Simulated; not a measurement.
**Abstraction of Cl: Si(CH3)(SiH3)Cl2 + C2H5Si → Si(CH3)(SiH3)Cl + C2H5ClSi**

Species: Si(CH3)(SiH3)Cl2, singlet; C2H5Si `C=C[SiH2]`, doublet; Si(CH3)(SiH3)Cl, doublet; C2H5ClSi `C=C[SiH2]Cl`, singlet. A radical takes Cl: the energy is the difference in strength between two Si–Cl bonds in different surroundings.

Shapes, held fixed at every level: PBE0-D4/def2-TZVP. Flexible molecules stand in one conformer, not always the lowest. Programs: an electronic-structure code. The zero-point and thermal change to 298 K, harmonic and unscaled (PBE0-D4/def2-TZVP), is +3.5 kJ/mol.

| level | kind | ΔH(298 K) (kJ/mol) |
| --- | --- | --- |
| HF/def2-SVP | Hartree–Fock | +9.0 |
| SPW92/def2-TZVPP | LDA | +8.8 |
| B3LYP-D4/def2-TZVPP | global hybrid | +4.8 |
| BHLYP-D4/def2-TZVPP | global hybrid | +3.8 |
| PBE0-D4/def2-TZVPP | global hybrid | +5.4 |
| r2SCAN0-D4/def2-TZVPP | global hybrid | +6.9 |
| wB97M-V/def2-TZVPP | range-separated hybrid | +3.7 |
| B2PLYP/def2-TZVPP | double hybrid | +0.6 |

B2PLYP/def2-TZVPP gives ΔH(298 K) = +0.6 kJ/mol; the levels span +0.6 to +9.0. That is about zero within the method's error. The median of the levels is +5.1. No measured value is set beside it here. Spin contamination: C2H5Si (⟨S²⟩ up to 0.90). Open shells run unrestricted. B2PLYP/def2-TZVPP lies outside the range of all other levels here, so it shouldn't be taken on trust.

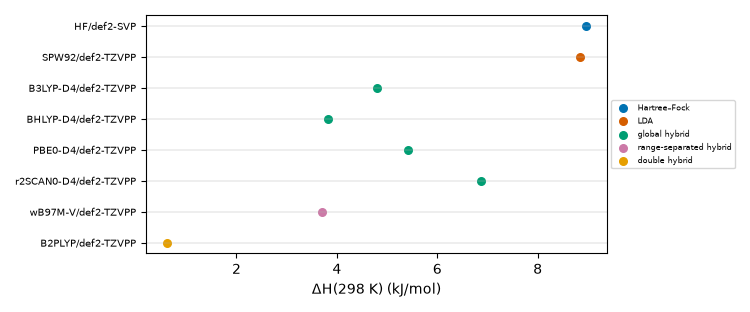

The values of the table, level by level.

Cost: 35 timed runs behind this (inputs of 8 to 11 atoms) took 1.6 s to 3.2 min of wall time each (median 7 s), on 2 to 4 threads of Arm Neoverse V2 (where recorded). Among them: PBE0-D4/def2-TZVPP single point (4 runs), 4.2 to 6.5 s each; PBE0-D4/def2-TZVP vibrational analysis (4 runs), 1.7 to 3.2 min each. Each time covers all that its run computed. Some hosts were shared, and the program was a development build.
